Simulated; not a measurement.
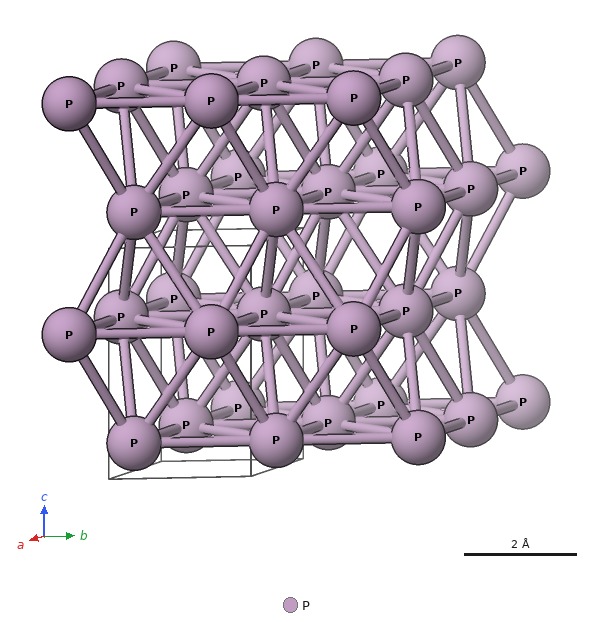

The input geometry (ball-and-stick view of the cell of the calculation, repeated 3 × 3 × 2, seen slightly off an axis). Near neighbours in the crystal (not all of them lie inside the picture): P has 12 P at 2.56 to 2.57 Å.

**Geometry relaxation, with input and output: P (part 1 of 2)**

- system: P (2 atoms in the cell)
- method: DFT, PBE, PAW with the program's default frozen-core files, scalar-relativistic, no spin polarisation

The structure was built on a prototype by a generator; it need not be a known phase. Its volume is 0.82 times that of the source entry. It belongs to a series of runs on one base structure; here: hcp relaxed under pressure, PAW files.

### Output
```
Engine: dft, aarch64-unknown-linux-gnu
Pseudopotentials: kind: paw
Pseudopotential: P, paw, valence charge 5, recommended cutoff 420 eV (normal), P.paw
Functional definition: PBE
  parameter kappa = 0.804
  parameter beta = 0.06672455060314922
  exchange = pbe_x(kappa = kappa, mu = beta*pi^2/3)
  correlation = pbe_c(beta = beta)
Crystal: 2 atoms, lattice volume = 23.902 Å³
Basis set: ecut = 420 eV, 463 PW (Γ), exchange–correlation on 36×36×60 points (8 copies of the dense FFT grid, shifted against one another)
Bands: 9, of which v1, the nominal top of the filled ones, is band 5 counted from 1 (4 counted from 0)
Symmetry: 24 space group operations
Space group: P63/mmc (ITA 194), of the structure as read, at distance tolerance 2.9e-5 Å
k-points: 165 of 2601
Non-local potential: P, projectors of the file, l = 0: 2, l = 1: 2, l = 2: 2
PAW form: soft (Blöchl's): semilocal exchange-correlation on the pseudo side does not see the compensation charge
PAW one-centre angular grid: P, 110 points (default); XC on 64 Gauss nodes
Initial density: superposition of atomic densities (neutral atoms: chi_scale 0, normalization atom), corrected by the library's trained network
Initial wavefunctions: pseudopotential atomic-orbital guess
Functional: x = pbe(κ = 0.804, μ = 0.2195149727645171), c = pbe(β = 0.06672455060314922)
SCF iter   1: F=—  HF=-1509.405296 eV  |F-HF|=—  |Δ(HF+E_count)|=         —  Δρ=4.12e-3  dr2=1.89e-3  ethr=1.77e-3  ⟨swp⟩=5.1  Hψ=11276  notcnv=0
preconditioner: auto → none  [metal: Δε(μ)=0.021 eV  Ē_g=11.764 eV  σ=0.080 eV  W_gap=0.07  n_scr=2 (ndim 8)  ℏωp=24.0 eV  f_vac=0.000  D(μ)=1.01/eV (n_scr^D=2)  sad-step TF]
SCF iter   2: F=—  HF=-1509.405472 eV  |F-HF|=—  |Δ(HF+E_count)|=   1.76e-4  Δρ=2.49e-3  dr2=7.18e-4  ethr=1.89e-5  ⟨swp⟩=1.4  Hψ=2881  notcnv=0
SCF iter   3: F=—  HF=-1509.405593 eV  |F-HF|=—  |Δ(HF+E_count)|=   1.20e-4  Δρ=1.09e-4  dr2=9.15e-7  ethr=7.18e-6  ⟨swp⟩=2.0  Hψ=2262  notcnv=0
SCF iter   4: F=—  HF=-1509.405601 eV  |F-HF|=—  |Δ(HF+E_count)|=   8.12e-6  Δρ=2.34e-5  dr2=3.54e-8  ethr=9.15e-9  ⟨swp⟩=2.1  Hψ=2310  notcnv=0
iter 5 did not close the SCF: its close was put off for the readings that it lacked (scf_convergence_deferred on its scf_iter line)
SCF iter   5: F=-1509.405601 eV  HF=-1509.405601 eV  |F-HF|=1.17e-10  |Δ(HF+E_count)|=   4.13e-8  Δρ=1.51e-6  dr2=3.95e-10  ethr=3.54e-10  ⟨swp⟩=2.0  Hψ=2268  notcnv=0
SCF iter   6: F=-1509.405601 eV  HF=-1509.405601 eV  |F-HF|=2.27e-13  |Δ(HF+E_count)|=  8.82e-11  Δρ=1.78e-7  dr2=4.87e-12  ethr=3.95e-12  ⟨swp⟩=4.4  Hψ=6873  notcnv=0
SCF 1 converged in 6 iterations: F = -1509.405601 eV  dr2 = 4.87e-12
  greatest PAW one-centre occupation: 0.833 electrons in one spin orbital (limit 2), on the P atom at site 1 (counted from 0), in its partial waves of l = 0
relax step   1: F+E_penalty+E_count = -1509.40560089 eV  Δ(F+E_penalty+E_count) = +0.000e0 eV  max|allowed force component| = 1.295e-16 eV/Å  Δτ_max = 0.0000 Å  P = +25.381 GPa  Ω = 23.902 Å³  (6 SCF iters, accepted)
Crystal: 2 atoms, lattice volume = 23.765 Å³
Initial density: handed on by an earlier stage of this run
Initial wavefunctions: those handed on with the density
iter 1 solved again at ethr=8.42e-7 eV; its pass at ethr=3.10e-3 eV (dr2=8.42e-5 eV) is discarded
SCF iter   1: F=—  HF=-1509.388489 eV  |F-HF|=—  |Δ(HF+E_count)|=         —  Δρ=7.46e-4  dr2=1.16e-4  ethr=8.42e-7  ⟨swp⟩=2.3  Hψ=12478  notcnv=0
preconditioner: auto → none  [metal: Δε(μ)=0.002 eV  Ē_g=11.809 eV  σ=0.080 eV  W_gap=0.01  n_scr=2 (ndim 8)  ℏωp=24.1 eV  f_vac=0.000  D(μ)=0.92/eV (n_scr^D=2)]
SCF iter   2: F=—  HF=-1509.388462 eV  |F-HF|=—  |Δ(HF+E_count)|=   2.72e-5  Δρ=2.94e-4  dr2=1.55e-5  ethr=8.42e-7  ⟨swp⟩=1.8  Hψ=2020  notcnv=0
iter 3 did not close the SCF: its close was put off for the readings that it lacked (scf_convergence_deferred on its scf_iter line)
SCF iter   3: F=-1509.388458 eV  HF=-1509.388458 eV  |F-HF|=5.20e-8  |Δ(HF+E_count)|=   3.56e-6  Δρ=4.18e-5  dr2=1.43e-7  ethr=1.55e-7  ⟨swp⟩=1.9  Hψ=2147  notcnv=0
iter 4 did not close the SCF: its close was put off for the readings that it lacked (scf_convergence_deferred on its scf_iter line)
SCF iter   4: F=-1509.388458 eV  HF=-1509.388458 eV  |F-HF|=6.46e-11  |Δ(HF+E_count)|=   5.44e-8  Δρ=7.55e-7  dr2=1.21e-10  ethr=1.43e-9  ⟨swp⟩=1.4  Hψ=1679  notcnv=0
iter 5 did not close the SCF: its close was put off for the readings that it lacked (scf_convergence_deferred on its scf_iter line)
SCF iter   5: F=-1509.388458 eV  HF=-1509.388458 eV  |F-HF|=0.00e0  |Δ(HF+E_count)|=  2.16e-10  Δρ=8.79e-8  dr2=1.63e-12  ethr=1.21e-12  ⟨swp⟩=2.2  Hψ=2332  notcnv=0
SCF iter   6: F=-1509.388458 eV  HF=-1509.388458 eV  |F-HF|=6.82e-13  |Δ(HF+E_count)|=  4.55e-13  Δρ=1.08e-8  dr2=1.07e-14  ethr=1.00e-12  ⟨swp⟩=3.3  Hψ=5361  notcnv=0
SCF 2 converged in 6 iterations: F = -1509.388458 eV  dr2 = 1.07e-14
[... from here on the iterations of each SCF are left out, up to the last one ...]
relax step   2: F+E_penalty+E_count = -1509.38845834 eV  Δ(F+E_penalty+E_count) = +1.714e-2 eV  max|allowed force component| = 3.516e-16 eV/Å  Δτ_max = 0.0000 Å  P = +26.356 GPa  Ω = 23.765 Å³  energy of the carried Pulay correction = +3.421e-5 eV  (6 SCF iters, dr2 threshold 2.00e-7 eV, accepted)
Crystal: 2 atoms, lattice volume = 23.540 Å³
Basis set: ecut = 420 eV, 475 PW (Γ), exchange–correlation on 36×36×60 points (8 copies of the dense FFT grid, shifted against one another)
preconditioner: auto → none  [metal: Δε(μ)=0.005 eV  Ē_g=11.898 eV  σ=0.080 eV  W_gap=0.01  n_scr=2 (ndim 8)  ℏωp=24.2 eV  f_vac=0.000  D(μ)=0.93/eV (n_scr^D=2)]
SCF 3 converged in 6 iterations: F = -1509.368409 eV  dr2 = 2.15e-12
relax step   3: F+E_penalty+E_count = -1509.36840941 eV  Δ(F+E_penalty+E_count) = +2.005e-2 eV  max|allowed force component| = 4.071e-16 eV/Å  Δτ_max = 0.0000 Å  P = +28.279 GPa  Ω = 23.540 Å³  energy of the carried Pulay correction = +9.137e-5 eV  (6 SCF iters, dr2 threshold 2.00e-7 eV, accepted)
Crystal: 2 atoms, lattice volume = 23.576 Å³
preconditioner: auto → none  [metal: Δε(μ)=0.007 eV  Ē_g=11.974 eV  σ=0.080 eV  W_gap=0.02  n_scr=2 (ndim 8)  ℏωp=24.2 eV  f_vac=0.000  D(μ)=1.00/eV (n_scr^D=8)]
SCF 4 converged in 6 iterations: F = -1509.460173 eV  dr2 = 5.52e-12
relax step   4: F+E_penalty+E_count = -1509.46017253 eV  Δ(F+E_penalty+E_count) = -9.176e-2 eV  max|allowed force component| = 1.480e-16 eV/Å  Δτ_max = 0.0000 Å  P = +29.033 GPa  Ω = 23.576 Å³  energy of the carried Pulay correction = +8.313e-5 eV  (6 SCF iters, dr2 threshold 2.00e-7 eV, accepted)
Crystal: 2 atoms, lattice volume = 23.712 Å³
Basis set: ecut = 420 eV, 467 PW (Γ), exchange–correlation on 36×36×60 points (8 copies of the dense FFT grid, shifted against one another)
preconditioner: auto → none  [metal: Δε(μ)=0.016 eV  Ē_g=12.080 eV  σ=0.080 eV  W_gap=0.05  n_scr=2 (ndim 8)  ℏωp=24.1 eV  f_vac=0.000  D(μ)=0.74/eV (n_scr^D=2)]
SCF 5 converged in 6 iterations: F = -1509.629861 eV  dr2 = 6.54e-12
relax step   5: F+E_penalty+E_count = -1509.62986090 eV  Δ(F+E_penalty+E_count) = -1.697e-1 eV  max|allowed force component| = 3.146e-16 eV/Å  Δτ_max = 0.0000 Å  P = +28.837 GPa  Ω = 23.712 Å³  energy of the carried Pulay correction = +5.027e-5 eV  (6 SCF iters, dr2 threshold 2.00e-7 eV, accepted)
Crystal: 2 atoms, lattice volume = 23.673 Å³
preconditioner: auto → none  [metal: Δε(μ)=0.052 eV  Ē_g=12.302 eV  σ=0.080 eV  W_gap=0.16  n_scr=2 (ndim 8)  ℏωp=24.1 eV  f_vac=0.000  D(μ)=0.73/eV (n_scr^D=2)]
the search or the solves at the SCF's close seem to have found levels that the self-consistency loop had missed (the run counts 1). By its estimate they hold under 1e-12 electrons; where the run keeps them, the occupations were computed again with them
SCF 6 converged in 6 iterations: F = -1509.804298 eV  dr2 = 6.39e-12
relax step   6: F+E_penalty+E_count = -1509.80429818 eV  Δ(F+E_penalty+E_count) = -1.744e-1 eV  max|allowed force component| = 4.533e-16 eV/Å  Δτ_max = 0.0000 Å  P = +31.393 GPa  Ω = 23.673 Å³  energy of the carried Pulay correction = +6.087e-5 eV  (6 SCF iters, dr2 threshold 2.00e-7 eV, accepted)
Crystal: 2 atoms, lattice volume = 23.782 Å³
Basis set: ecut = 420 eV, 455 PW (Γ), exchange–correlation on 36×36×60 points (8 copies of the dense FFT grid, shifted against one another)
preconditioner: auto → none  [metal: Δε(μ)=0.032 eV  Ē_g=12.494 eV  σ=0.080 eV  W_gap=0.10  n_scr=2 (ndim 8)  ℏωp=24.1 eV  f_vac=0.000  D(μ)=0.74/eV (n_scr^D=2)]
SCF 7 converged in 6 iterations: F = -1509.960276 eV  dr2 = 1.91e-12
relax step   7: F+E_penalty+E_count = -1509.96027561 eV  Δ(F+E_penalty+E_count) = -1.560e-1 eV  max|allowed force component| = 2.961e-16 eV/Å  Δτ_max = 0.0000 Å  P = +33.527 GPa  Ω = 23.782 Å³  energy of the carried Pulay correction = +3.474e-5 eV  (6 SCF iters, dr2 threshold 2.00e-7 eV, accepted)
Crystal: 2 atoms, lattice volume = 25.444 Å³
Basis set: ecut = 420 eV, 527 PW (Γ), exchange–correlation on 36×36×60 points (8 copies of the dense FFT grid, shifted against one another)
preconditioner: auto → none  [metal: Δε(μ)=0.012 eV  Ē_g=12.071 eV  σ=0.080 eV  W_gap=0.04  n_scr=2 (ndim 8)  ℏωp=23.3 eV  f_vac=0.000  D(μ)=0.77/eV (n_scr^D=2)]
SCF 8 converged in 6 iterations: F = -1510.251258 eV  dr2 = 6.86e-14
relax step   8: F+E_penalty+E_count = -1510.25125809 eV  Δ(F+E_penalty+E_count) = -2.910e-1 eV  max|allowed force component| = 1.758e-16 eV/Å  Δτ_max = 0.0000 Å  P = +20.347 GPa  Ω = 25.444 Å³  energy of the carried Pulay correction = -3.635e-4 eV  (6 SCF iters, dr2 threshold 2.00e-7 eV, accepted)
Crystal: 2 atoms, lattice volume = 24.579 Å³
preconditioner: auto → none  [metal: Δε(μ)=0.031 eV  Ē_g=12.320 eV  σ=0.080 eV  W_gap=0.10  n_scr=2 (ndim 8)  ℏωp=23.7 eV  f_vac=0.000  D(μ)=0.71/eV (n_scr^D=2)]
SCF 9 converged in 6 iterations: F = -1510.125393 eV  dr2 = 8.43e-13
relax step   9: F+E_penalty+E_count = -1510.12539323 eV  Δ(F+E_penalty+E_count) = +1.259e-1 eV  max|allowed force component| = 2.128e-16 eV/Å  Δτ_max = 0.0000 Å  P = +26.774 GPa  Ω = 24.579 Å³  energy of the carried Pulay correction = -1.596e-4 eV  (6 SCF iters, dr2 threshold 2.00e-7 eV, accepted)
Crystal: 2 atoms, lattice volume = 24.543 Å³
preconditioner: auto → none  [metal: Δε(μ)=0.007 eV  Ē_g=12.338 eV  σ=0.080 eV  W_gap=0.02  n_scr=2 (ndim 8)  ℏωp=23.7 eV  f_vac=0.000  D(μ)=0.70/eV (n_scr^D=2)]
SCF 10 converged in 6 iterations: F = -1510.119325 eV  dr2 = 9.65e-14
relax step  10: F+E_penalty+E_count = -1510.11932507 eV  Δ(F+E_penalty+E_count) = +6.068e-3 eV  max|allowed force component| = 1.665e-16 eV/Å  Δτ_max = 0.0000 Å  P = +27.062 GPa  Ω = 24.543 Å³  energy of the carried Pulay correction = -1.508e-4 eV  (6 SCF iters, dr2 threshold 2.00e-7 eV, accepted)
Crystal: 2 atoms, lattice volume = 24.550 Å³
preconditioner: auto → none  [metal: Δε(μ)=0.035 eV  Ē_g=12.334 eV  σ=0.080 eV  W_gap=0.11  n_scr=2 (ndim 8)  ℏωp=23.7 eV  f_vac=0.000  D(μ)=0.71/eV (n_scr^D=2)]
SCF 11 converged in 7 iterations: F = -1510.120448 eV  dr2 = 7.20e-17
relax step  11: F+E_penalty+E_count = -1510.12044842 eV  Δ(F+E_penalty+E_count) = -1.123e-3 eV  max|allowed force component| = 5.736e-16 eV/Å  Δτ_max = 0.0000 Å  P = +27.010 GPa  Ω = 24.550 Å³  energy of the carried Pulay correction = -1.524e-4 eV  (7 SCF iters, dr2 threshold 1.35e-7 eV, accepted)
Basis set: ecut = 420 eV, 467 PW (Γ), exchange–correlation on 48×48×48 points (8 copies of the dense FFT grid, shifted against one another)
Initial wavefunctions: pseudopotential atomic-orbital guess (no wavefunctions were taken with the density)
preconditioner: auto → none  [metal: Δε(μ)=0.035 eV  Ē_g=12.332 eV  σ=0.080 eV  W_gap=0.11  n_scr=2 (ndim 8)  ℏωp=23.7 eV  f_vac=0.000  D(μ)=0.71/eV (n_scr^D=2)]
SCF 12 converged in 6 iterations: F = -1510.148830 eV  dr2 = 8.47e-15
relax step  12: F+E_penalty+E_count = -1510.14883021 eV  Δ(F+E_penalty+E_count) = -2.838e-2 eV  max|allowed force component| = 6.476e-16 eV/Å  Δτ_max = 0.0000 Å  P = +28.292 GPa  Ω = 24.550 Å³  stress off target by 1.91e0 GPa  SCF on the basis re-selected at this cell (its energy is not comparable with the rows above)  (6 SCF iters)
basis re-selected at this cell: Δ(F+E_penalty+E_count) = -2.838e-2 eV, ΔP = +1.282 GPa vs the last step (what re-selecting the basis moved, of the pressure what is left beyond the Pulay correction that the steps carried, after the strain that the cell walked since its last selection, with what the two solves' SCF thresholds leave and, on support functions, any second-order correction that the steps lacked; it is no measure of the basis error at this ecutwfc). The dense FFT grid was sized anew with the basis: this SCF ran on 24×24×24 points, the steps before it on 18×18×30, so part of this shift can come from that change (see relax.cell in the input reference). This SCF's stress stands 1.91e0 GPa from its target on what of the cell is left free (relax.cell.stress_tol is 3.00e-2 GPa) and its largest allowed force component is 6.48e-16 eV/Å (relax.f_tol is 5.00e-3 eV/Å): not within both, so this SCF does not close the relaxation
Crystal: 2 atoms, lattice volume = 24.706 Å³
preconditioner: auto → none  [metal: Δε(μ)=0.038 eV  Ē_g=12.293 eV  σ=0.080 eV  W_gap=0.12  n_scr=2 (ndim 8)  ℏωp=23.6 eV  f_vac=0.000  D(μ)=0.71/eV (n_scr^D=2)]
SCF 13 converged in 6 iterations: F = -1510.176681 eV  dr2 = 7.91e-14
relax step  13: F+E_penalty+E_count = -1510.17668133 eV  Δ(F+E_penalty+E_count) = -2.785e-2 eV  max|allowed force component| = 2.961e-16 eV/Å  Δτ_max = 0.0000 Å  P = +27.154 GPa  Ω = 24.706 Å³  energy of the carried Pulay correction = -3.705e-5 eV  (6 SCF iters, dr2 threshold 2.00e-7 eV, accepted)
Crystal: 2 atoms, lattice volume = 24.727 Å³
preconditioner: auto → none  [metal: Δε(μ)=0.037 eV  Ē_g=12.287 eV  σ=0.080 eV  W_gap=0.12  n_scr=2 (ndim 8)  ℏωp=23.6 eV  f_vac=0.000  D(μ)=0.71/eV (n_scr^D=2)]
SCF 14 converged in 6 iterations: F = -1510.180234 eV  dr2 = 5.15e-16
relax step  14: F+E_penalty+E_count = -1510.18023404 eV  Δ(F+E_penalty+E_count) = -3.553e-3 eV  max|allowed force component| = 7.124e-16 eV/Å  Δτ_max = 0.0000 Å  P = +26.998 GPa  Ω = 24.727 Å³  energy of the carried Pulay correction = -4.221e-5 eV  (6 SCF iters, accepted)
iter 1 solved again at ethr=2.55e-8 eV; its pass at ethr=3.10e-3 eV (dr2=2.55e-6 eV) is discarded
SCF iter   1: F=—  HF=-1510.180276 eV  |F-HF|=—  |Δ(HF+E_count)|=         —  Δρ=9.03e-6  dr2=1.58e-9  ethr=2.55e-8  ⟨swp⟩=3.1  Hψ=15995  notcnv=0
SCF iter   2: F=—  HF=-1510.180277 eV  |F-HF|=—  |Δ(HF+E_count)|=   1.09e-6  Δρ=4.60e-6  dr2=4.20e-10  ethr=1.58e-11  ⟨swp⟩=2.0  Hψ=2311  notcnv=0
iter 3 did not close the SCF: its close was put off for the readings that it lacked (scf_convergence_deferred on its scf_iter line)
SCF iter   3: F=-1510.180277 eV  HF=-1510.180277 eV  |F-HF|=1.36e-12  |Δ(HF+E_count)|=   5.62e-9  Δρ=1.53e-7  dr2=4.63e-12  ethr=4.20e-12  ⟨swp⟩=2.0  Hψ=2298  notcnv=0
iter 4 did not close the SCF: its close was put off for the readings that it lacked (scf_convergence_deferred on its scf_iter line)
SCF iter   4: F=-1510.180277 eV  HF=-1510.180277 eV  |F-HF|=4.55e-13  |Δ(HF+E_count)|=  1.14e-12  Δρ=6.38e-8  dr2=5.63e-13  ethr=1.00e-12  ⟨swp⟩=1.0  Hψ=1485  notcnv=0
iter 5 did not close the SCF: its close was put off for the readings that it lacked (scf_convergence_deferred on its scf_iter line)
SCF iter   5: F=-1510.180277 eV  HF=-1510.180277 eV  |F-HF|=4.55e-13  |Δ(HF+E_count)|=  4.55e-13  Δρ=6.78e-9  dr2=8.59e-15  ethr=1.00e-12  ⟨swp⟩=1.0  Hψ=1485  notcnv=0
iter 6 did not close the SCF: its close was put off for the readings that it lacked (scf_convergence_deferred on its scf_iter line)
SCF iter   6: F=-1510.180277 eV  HF=-1510.180277 eV  |F-HF|=6.82e-13  |Δ(HF+E_count)|=  2.27e-13  Δρ=1.77e-9  dr2=3.64e-16  ethr=1.00e-12  ⟨swp⟩=1.0  Hψ=1485  notcnv=0
SCF iter   7: F=-1510.180277 eV  HF=-1510.180277 eV  |F-HF|=1.36e-12  |Δ(HF+E_count)|=    0.00e0  Δρ=5.53e-10  dr2=8.38e-17  ethr=1.00e-12  ⟨swp⟩=2.0  Hψ=4138  notcnv=0
SCF 15 converged in 7 iterations: F = -1510.180277 eV  dr2 = 8.38e-17
relax step  15: F+E_penalty+E_count = -1510.18027740 eV  Δ(F+E_penalty+E_count) = -4.336e-5 eV  max|allowed force component| = 6.199e-16 eV/Å  Δτ_max = 0.0000 Å  P = +26.998 GPa  Ω = 24.727 Å³  stress off target by 3.70e-3 GPa  SCF on the basis re-selected at this cell (its energy is not comparable with the rows above)  (7 SCF iters)
```

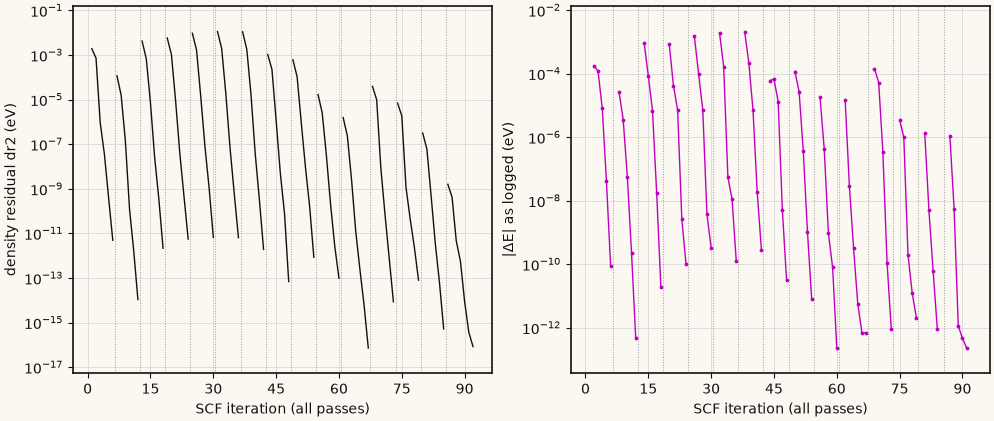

Convergence of the self-consistent field: density residual dr2 and size of the energy change against the SCF iteration. The dotted lines part the SCF passes of the relaxation: geometry steps, rejected trials and re-solves on a re-selected basis. The 15 passes take 6 to 7 iterations each, 92 in all.

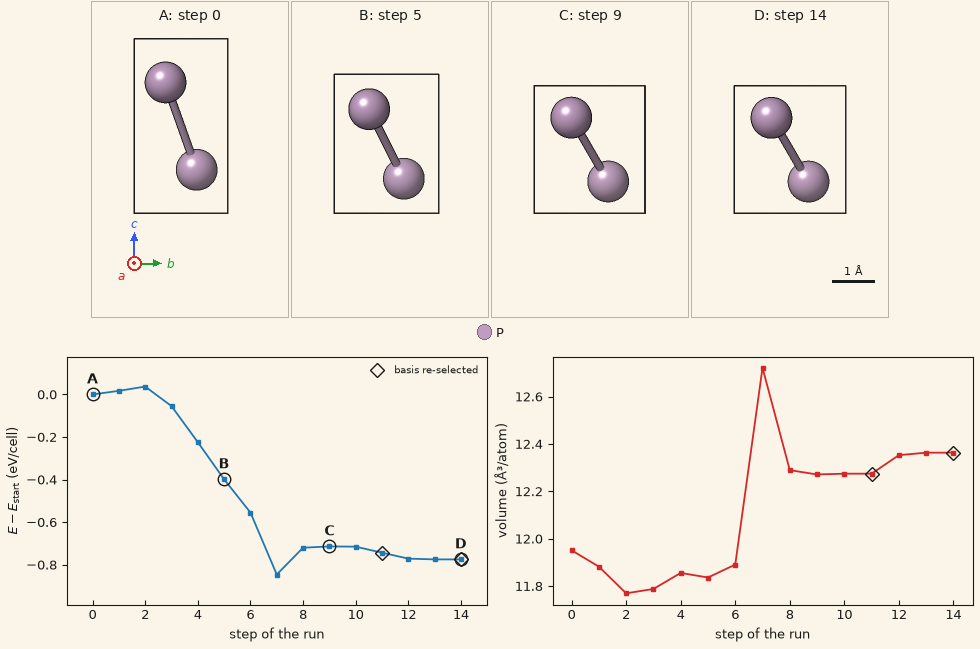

Frames of the relaxation (ball-and-stick view of the cell of the calculation, along the a axis) above the curves, on which the letters mark them (the first geometry is step 0 here and step 1 in the log).

Cost: the run behind this (2 atoms in its input) took 30 s on one thread of Arm Neoverse V2, with a peak memory of 0.32 GiB. The command was `dft run input.yaml --threads 1 --pin off --max-ram 3584MiB --backend cpu --events-out ev --progress --plain --runs-dir out`. The host was shared, so the time is rough. The program was a development build.
